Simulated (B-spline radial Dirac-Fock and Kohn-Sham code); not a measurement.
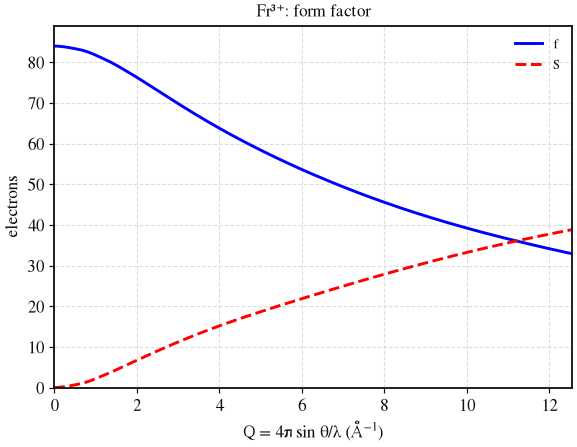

The X-ray form factor f and the incoherent scattering function S against Q. It refers to the ion Fr³⁺ in the configuration [Xe] 4f14 5d10 6s2 6p4. Computed with a B-spline radial atomic code: the spherical Dirac–Fock density (average of configuration), S by Waller and Hartree.

> Where has f fallen to half its forward value?

Near Q = 9.09 Å⁻¹.

> Where do f and S cross?

Between Q = 10.1 Å⁻¹ and Q = 11.3 Å⁻¹.
